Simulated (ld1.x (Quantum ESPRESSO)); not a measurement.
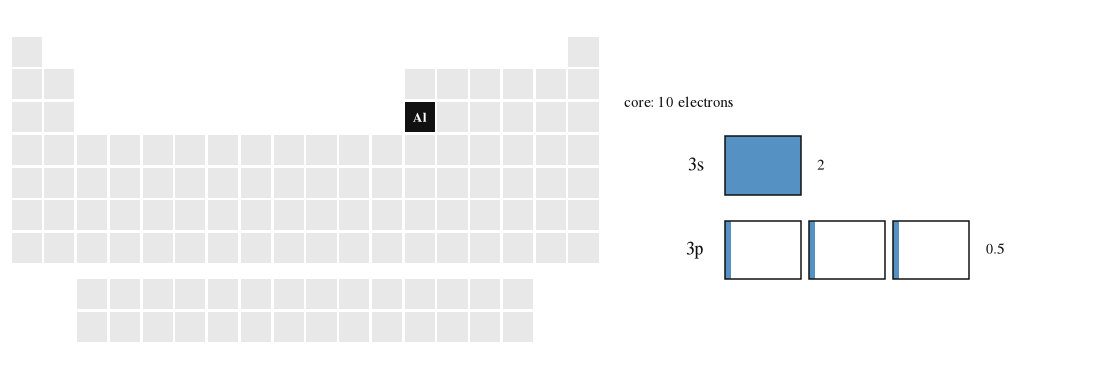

*Left, the place of aluminium in the periodic table; right, the valence shells of the reference configuration: a box for each of the 2l + 1 orbitals, shaded by the share of the shell that is filled, with the electron count at the right. The shells are those of the unaltered input.*

Run report: Al, pseudopotential generation

Aluminium (Al, Z = 13), core [Ne], reference valence 3s2 3p0.5 (an ion of charge +0.5), valence charge 3. (This line and the method describe the unaltered input from which the odd one was made.) Level asked for: TM potential, LDA (PZ), scalar-relativistic, made with ld1.x (Quantum ESPRESSO) 7.5.

Input file:
```
 &input
   title='Al', zed=13., rel=1, dft='PZ', iswitch=3,
   config='[Ne] 3s2 3p0.5',
   nld=2, rlderiv=2.60, eminld=-3.0, emaxld=5.0, deld=0.02
 /
 &inputp
   pseudotype=2, tm=.false., lloc=1,
   nlcc=.true., rcore=1.35,
   file_pseudopw='Al.UPF', file_wfcaegen='ae.wfc', file_wfcncgen='nc.wfc', file_beta='beta', file_chi='chi'
 /
2
3S  1  0   2.00   0.00  1.60  1.60  0.0
3P  2  1   0.50   0.00  2.40  2.40  0.0
 &test
   configts(1)='3s2 3p0.5'
 /
```

Hardware: 1 CPU thread, shared host.

Run as:
```bash
ld1.x < Al.in > Al.out
```

Output:
```
     Program LD1 v.7.5
     --------------------------- All-electron run ----------------------------

     Al
     scalar relativistic calculation

     atomic number is 13.00
     dft =PZ   lsd =0 sic =0 latt =0  beta=0.20 tr2=1.0E-14
     Exchange-correlation= PZ
                           (   1   1   0   0   0   0   0)
     mesh =1135 r(mesh) = 100.48924 a.u. xmin = -7.00 dx = 0.01250
     1 Ry =  13.60569312 eV, c = 137.03599908

     n l     nl                  e(Ry)          e(Ha)          e(eV)
     1 0     1S 1( 2.00)      -110.8509       -55.4255     -1508.2036
     2 0     2S 1( 2.00)        -8.1836        -4.0918      -111.3438
     2 1     2P 1( 6.00)        -5.4069        -2.7034       -73.5642
     3 0     3S 1( 2.00)        -0.8220        -0.4110       -11.1836
     3 1     3P 1( 0.50)        -0.4251        -0.2126        -5.7843

     final scf error:  4.8E-15 reached in  24 iterations

     Etot =    -483.371280 Ry,    -241.685640 Ha,   -6576.601294 eV

     Ekin =     483.748917 Ry,     241.874459 Ha,    6581.739318 eV
     Encl =   -1154.518176 Ry,    -577.259088 Ha,  -15708.020005 eV
     Eh   =     222.170605 Ry,     111.085302 Ha,    3022.785071 eV
     Exc  =     -34.772626 Ry,     -17.386313 Ha,    -473.105679 eV

     normalization and overlap integrals

     s(1S/1S) =  1.000000  <r> =   0.1206  <r2> =    0.0196  r(max) =   0.0789
     s(2S/2S) =  1.000000  <r> =   0.6290  <r2> =    0.4749  r(max) =   0.4954
     s(2P/2P) =  1.000000  <r> =   0.6045  <r2> =    0.4652  r(max) =   0.4264
     s(3S/3S) =  1.000000  <r> =   2.4523  <r2> =    6.9877  r(max) =   2.0341
     s(3P/3P) =  1.000000  <r> =   3.1169  <r2> =   11.4769  r(max) =   2.5157

     ------------------------ End of All-electron run ------------------------

     --------------------- Generating NC pseudopotential ---------------------

      Generating local pot.: lloc=1, matching radius rcloc =   2.4000

      Computing core charge for nlcc:

       r > 1.36 : true rho core
       r < 1.36 : rho core = a sin(br)/r    a=   1.49  b=   2.00

      Integrated core pseudo-charge :   1.28
     Message from routine compute phi:
     negative determinant

      ld=   0.563442 f2ae -1.000568 faenor  0.164324
           0        1136        1135   100.48923853765868

 %%%%%%%%%%%%%%%%%%%%%%%%%%%%%%%%%%%%%%%%%%%%%%%%%%%%%%%%%%%%%%%%%%%%%%%%%%%%%%
     Error in routine compute_chi (1):
     n is too large
 %%%%%%%%%%%%%%%%%%%%%%%%%%%%%%%%%%%%%%%%%%%%%%%%%%%%%%%%%%%%%%%%%%%%%%%%%%%%%%

     stopping ...
```

What the run reported:

| quantity | value |
| --- | --- |
| outcome | ended with an error |
| wall time | 0.72 s |

What went wrong:

This input holds a deliberate fault: tm switched. The generator stopped with the message “compute_chi: n is too large”. In words: the routine that builds χ = (ε − T − V_loc)φ ran off the radial mesh.
